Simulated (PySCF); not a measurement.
## Excited-state calculation, with input and output: C6H10S

- system: C6H10S, SMILES C=CCC1CSC1
- method: TDDFT PBE0/def2-SVPD, vertical, gas phase, core orbitals frozen in the response (PySCF 2.14.0)

Some settings of this run were made unusual or wrong on purpose. The geometry comes from this level: GFN2-xTB.

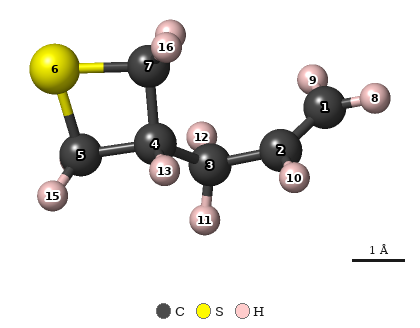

*The structure as given in the input (ball-and-stick view, seen at a tilt; atoms are numbered from 1 in the order of the input).*

### The input
```
{"job": {"kind": "uv", "xc": "PBE0", "basis": "def2-SVPD", "nstates": 3, "ntriplets": 2, "tda": false, "scf": {"conv": 0.01, "max_cycle": 71}}, "charge": 0, "multiplicity": 1}
C      2.546170     0.781295    -0.142785
C      1.720103    -0.091052     0.402059
C      0.561741    -0.718916    -0.306662
C     -0.758029    -0.352925     0.370395
C     -2.012575    -0.919152    -0.304432
S     -2.879435     0.691978    -0.221712
C     -1.162194     1.120456     0.248009
H      3.363094     1.215926     0.407060
H      2.444388     1.095322    -1.168784
H      1.844897    -0.389825     1.435116
H      0.668877    -1.807872    -0.286940
H      0.540452    -0.395721    -1.349767
H     -0.722350    -0.651620     1.421449
H     -1.859253    -1.214178    -1.341288
H     -2.532707    -1.707809     0.233630
H     -1.107320     1.710576     1.159145
H     -0.662857     1.645547    -0.564403
```

The first line tells a small driver script what to run in PySCF; the rest is the geometry in Å.

Launch command:
```bash
OMP_NUM_THREADS=1 python <driver script> task.json out
```

### Output
```
final grid: 132720 points
cycle   1  E = -632.0714480285  dE =  7.514e-01  |g| = 3.161e-01  |ddm| = 6.519e+00
cycle   2  E = -632.0771387929  dE = -5.691e-03  |g| = 3.019e-01  |ddm| = 1.429e+00
cycle   3  E = -632.1023914275  dE = -2.525e-02  |g| = 3.262e-02  |ddm| = 6.149e-01
cycle   4  E = -632.1025858198  dE = -1.944e-04  |g| = 2.003e-02  |ddm| = 1.470e-01
converged SCF energy = -632.1025858198

Static polarisability (au): isotropic 89.711, principal 74.958 84.385 109.789

Singlet excitations
state   eV       nm        f      main configurations
  1   4.6426    267.1   0.00011   H->L 0.75, H->L+1 0.22
  2   5.6059    221.2   0.00314   H->L+1 0.71, H->L 0.20
  3   5.9453    208.5   0.02663   H->L+3 0.62, H->L+2 0.23, H->L+4 0.10

Triplet excitations (Tamm-Dancoff, eV): 4.1509 4.4633
```

### What the run reported

| quantity | value |
| --- | --- |
| outcome | converged |
| total energy | −632.102586 hartree |
| HOMO | −6.31 eV |
| LUMO | 0.00 eV |
| dipole moment | 2.17 D |
| mean polarisability | 89.71 a.u. |
| lowest singlet excitation | 4.64 eV |
| hardware | 1 CPU thread, shared host |
| wall time | 16 s |
| peak memory | 0.98 GiB |

Some settings of this run were drawn to be unusual or wrong. It converged; results that depend on the unusual settings are not reference values.

Hardware: one thread of Intel Xeon 6975P-C. The machine was shared with other jobs.
